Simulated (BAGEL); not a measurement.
# AlNH3OF (SMILES [NH2][Al]([OH])[F]) at B3LYP/6-31G(d) (density fitting with qzvpp-jkfit, spherical functions)

Aim: the energy change on altering one bond length of AlNH3OF at B3LYP/6-31G* (density fitting with qzvpp-jkfit, spherical functions), from 2 runs. 

The results are computed with BAGEL 1.2.2.

**1. The molecule**

AlNH3OF has 7 atoms, charge 0, and is taken as a singlet. SMILES: `[NH2][Al]([OH])[F]`. The shape is that of a PBE0-D4/def2-TZVP optimisation. This is one conformer, not always the lowest.

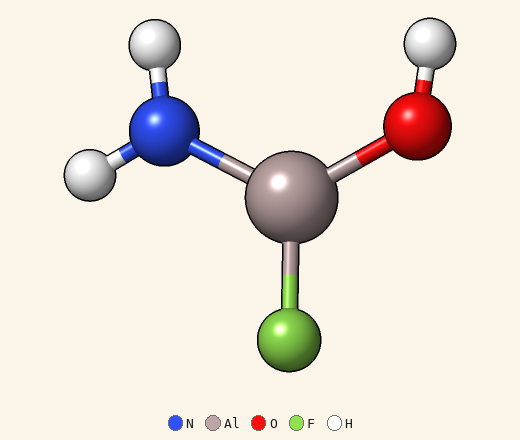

The structure, seen from a chosen angle (nitrogen blue, aluminium light grey, oxygen red, fluorine green, hydrogen white).

**2. The energy at B3LYP/6-31G(d) (density fitting with qzvpp-jkfit, spherical functions)**

File input.json:

```json
{ "bagel": [

{
  "title": "molecule",
  "basis": "6-31gs.json",
  "df_basis": "qzvpp-jkfit",
  "angstrom": true,
  "geometry": [
    { "atom": "N", "xyz": [      -0.569800,       0.926800,      -0.530800 ] },
    { "atom": "Al", "xyz": [      -0.133300,      -0.630000,       0.151800 ] },
    { "atom": "O", "xyz": [       1.368400,      -1.004200,       0.819000 ] },
    { "atom": "F", "xyz": [      -1.265600,      -1.822100,       0.146500 ] },
    { "atom": "H", "xyz": [      -1.473200,       1.130200,      -0.925100 ] },
    { "atom": "H", "xyz": [       0.029600,       1.732300,      -0.586700 ] },
    { "atom": "H", "xyz": [       2.105200,      -0.401000,       0.879500 ] }
  ]
},

{ "title": "ks", "xc_func": "b3lyp" },

{ "title": "print", "file": "orbitals.molden", "orbitals": true }

]}
```

The basis set 6-31G* is read from a file made from the Basis Set Exchange's data (not shown).

Started as:

```console
BAGEL_NUM_THREADS=1 BAGEL input.json > input.out
```

Log:

```text
* using 1 threads per process

  ===============================================================
  ===============================================================

  *** Geometry ***

  { "atom" : "N", "xyz" : [     -1.076766,      1.751398,     -1.003067 ] },
  { "atom" : "Al", "xyz" : [     -0.251900,     -1.190527,      0.286860 ] },
  { "atom" : "O", "xyz" : [      2.585901,     -1.897663,      1.547686 ] },
  { "atom" : "F", "xyz" : [     -2.391637,     -3.443270,      0.276845 ] },
  { "atom" : "H", "xyz" : [     -2.783945,      2.135768,     -1.748186 ] },
  { "atom" : "H", "xyz" : [      0.055936,      3.273573,     -1.108702 ] },
  { "atom" : "H", "xyz" : [      3.978251,     -0.757780,      1.662014 ] },

  Number of auxiliary basis functions:      413

  Since a DF basis is specified, we compute 2- and 3-index integrals:
    o Being stored without compression. Storage requirement is 0.014 GB

  Number of basis functions:       66
  Number of electrons      :       40

    * METHOD: MOLECULE                             0.13

  *** Kohn-Sham DFT ***

    * Removing 11774 points whose weight is below 1.00e-10
    * Grid points: 92568

  === Nuclear Repulsion ===
   160.6811355215

       - DIIS with orbital gradients will be used.

  === KS iteration (b3lyp / 6-31gs.json) ===
      0       -451.00251492          0.13994671           0.21
      1       -406.37700317          0.17230707           0.21
      2       -430.19479145          0.16590729           0.20
      3       -463.44377964          0.11496892           0.20
      4       -472.51402735          0.07024622           0.20
      5       -473.46160960          0.05154816           0.20
      6       -473.96664388          0.02724297           0.20
      7       -473.94616996          0.02802862           0.20
      8       -474.18511105          0.00754708           0.20
      9       -474.20108107          0.00224824           0.20
     10       -474.20240866          0.00072773           0.21
     11       -474.20255017          0.00011746           0.20
     12       -474.20255226          0.00007842           0.20
     13       -474.20255382          0.00002606           0.20
     14       -474.20255400          0.00000798           0.21
     15       -474.20255401          0.00000244           0.21
     16       -474.20255402          0.00000027           0.21
     17       -474.20255402          0.00000008           0.21
     18       -474.20255402          0.00000002           0.22
     19       -474.20255402          0.00000001           0.22
    * SCF iteration converged.

    * Permanent dipole moment:
           (   -0.442463,    -1.281926,     0.274414) a.u.

    * METHOD: KS                                   4.42

    * METHOD: PRINT                                0.01

  ===============================================================
```

Wall time 4.8 s (1 thread of Arm Neoverse V2, shared host); peak memory 0.31 GiB.

**3. The distorted shape**

File input.json:

```json
{ "bagel" : [

{
  "title" : "molecule",
  "basis" : "6-31gs.json",
  "df_basis" : "qzvpp-jkfit",
  "angstrom" : true,
  "geometry" : [
    { "atom" : "N", "xyz" : [      -0.230108,       1.284432,      -0.529210 ] },
    { "atom" : "Al", "xyz" : [       0.206392,      -0.272368,       0.153390 ] },
    { "atom" : "O", "xyz" : [       1.708092,      -0.646568,       0.820590 ] },
    { "atom" : "F", "xyz" : [      -1.265600,      -1.822100,       0.146500 ] },
    { "atom" : "H", "xyz" : [      -1.133508,       1.487832,      -0.923510 ] },
    { "atom" : "H", "xyz" : [       0.369292,       2.089932,      -0.585110 ] },
    { "atom" : "H", "xyz" : [       2.444892,      -0.043368,       0.881090 ] }
  ]
},

{ "title" : "ks", "xc_func" : "b3lyp" },

{ "title" : "print", "file" : "orbitals.molden", "orbitals" : true }

]}
```

The basis set 6-31G* is read from a file made from the Basis Set Exchange's data (not shown).

Started as:

```console
BAGEL_NUM_THREADS=1 BAGEL input.json > input.out
```

Log:

```text
* using 1 threads per process

  ===============================================================
  ===============================================================

  *** Geometry ***

  { "atom" : "N", "xyz" : [     -0.434841,      2.427225,     -1.000062 ] },
  { "atom" : "Al", "xyz" : [      0.390024,     -0.514701,      0.289865 ] },
  { "atom" : "O", "xyz" : [      3.227826,     -1.221836,      1.550690 ] },
  { "atom" : "F", "xyz" : [     -2.391637,     -3.443270,      0.276845 ] },
  { "atom" : "H", "xyz" : [     -2.142020,      2.811595,     -1.745181 ] },
  { "atom" : "H", "xyz" : [      0.697861,      3.949399,     -1.105698 ] },
  { "atom" : "H", "xyz" : [      4.620176,     -0.081954,      1.665019 ] },

  Number of auxiliary basis functions:      413

  Since a DF basis is specified, we compute 2- and 3-index integrals:
    o Being stored without compression. Storage requirement is 0.014 GB

  Number of basis functions:       66
  Number of electrons      :       40

    * METHOD: MOLECULE                             0.14

  *** Kohn-Sham DFT ***

    * Removing 11286 points whose weight is below 1.00e-10
    * Grid points: 93056

  === Nuclear Repulsion ===
   148.3534621669

       - DIIS with orbital gradients will be used.

  === KS iteration (b3lyp / 6-31gs.json) ===
      0       -454.60463494          0.13914716           0.23
      1       -436.20380788          0.17532672           0.22
      2       -432.11467474          0.13717144           0.22
      3       -450.24665363          0.16646627           0.22
      4       -471.77255897          0.08334870           0.22
      5       -460.77814202          0.10693023           0.22
      6       -472.81977331          0.06563258           0.22
      7       -462.72766675          0.11852207           0.22
      8       -469.59532233          0.10274038           0.22
      9       -474.10322232          0.00957058           0.22
     10       -474.10321086          0.01072270           0.22
     11       -474.13773383          0.00150835           0.21
     12       -474.13831365          0.00078747           0.21
     13       -474.13849151          0.00018308           0.21
     14       -474.13850102          0.00002214           0.22
     15       -474.13850114          0.00000829           0.22
     16       -474.13850116          0.00000297           0.21
     17       -474.13850117          0.00000135           0.21
     18       -474.13850117          0.00000035           0.21
     19       -474.13850117          0.00000007           0.22
     20       -474.13850117          0.00000005           0.21
     21       -474.13850117          0.00000002           0.21
     22       -474.13850117          0.00000000           0.21
    * SCF iteration converged.

    * Permanent dipole moment:
           (   -0.908376,    -1.826549,     0.290483) a.u.

    * METHOD: KS                                   5.31

    * METHOD: PRINT                                0.01

  ===============================================================
```

Run time: 5.7 s. Hardware: 1 thread of Arm Neoverse V2, shared host; peak memory 0.31 GiB.

**4. Results**

At B3LYP/6-31G* (density fitting with qzvpp-jkfit, spherical functions):

```
                                                          quantity          value
                                         first shape: total energy  -474.20255 Eh
                                        first shape: dipole moment         3.52 D
                                          first shape: HOMO energy       -7.03 eV
                                          first shape: LUMO energy       -0.41 eV
                                        first shape: HOMO–LUMO gap        6.62 eV
                                     distorted shape: total energy  -474.13850 Eh
                                    distorted shape: dipole moment         5.24 D
                                      distorted shape: HOMO energy       -7.51 eV
                                      distorted shape: LUMO energy       -1.33 eV
                                    distorted shape: HOMO–LUMO gap        6.18 eV
energy change with the Al2–F4 bond stretched from 1.644 to 2.137 Å       1.743 eV
```

**Reading.** With the Al2–F4 bond stretched from 1.644 to 2.137 Å the energy rises by 1.74 eV (168 kJ/mol). The first shape isn't relaxed at this level, so the change isn't measured from a minimum.
